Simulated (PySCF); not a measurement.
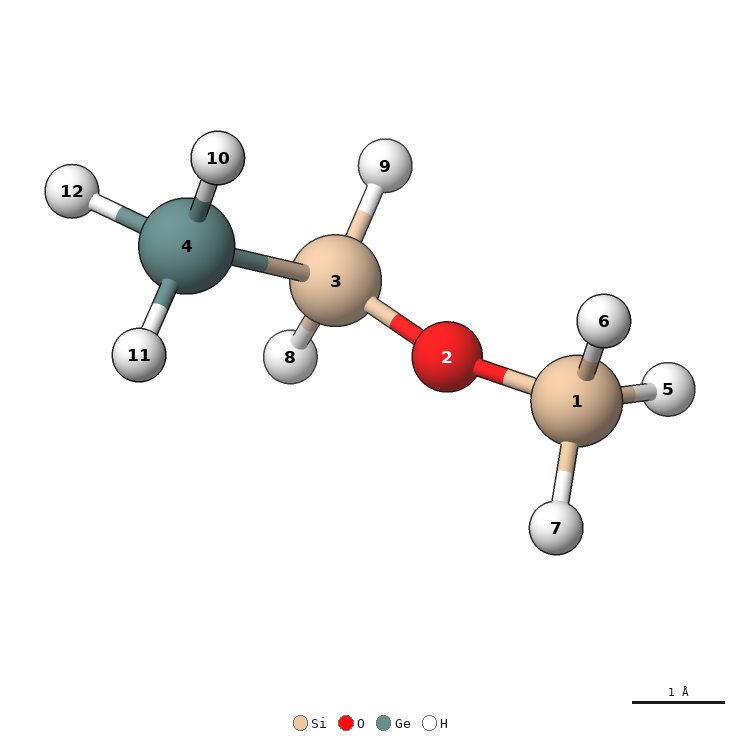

Orthographic view with a scale bar. Geometry: an end point of a reaction path computed with GFN2-xTB.

Reconstruct the coordinates (Å) as seen: x to the right, y up, z towards the viewer, origin at the mean of the atomic positions.

```xyz
12
GeH8OSi2
Si   2.22  -0.97   0.24
O    0.81  -0.49  -0.38
Si  -0.41   0.35  -1.03
Ge  -2.04   0.73   0.60
H    3.22  -0.84  -0.82
H    2.52  -0.09   1.37
H    2.00  -2.35   0.64
H   -0.91  -0.49  -2.13
H    0.13   1.60  -1.56
H   -1.70   1.69   1.70
H   -2.56  -0.47   1.35
H   -3.29   1.33   0.03
```

The PBE0/pcSseg-1 NMR shielding run behind this (12 atoms in its input) took 39 s on one thread (processor not recorded).
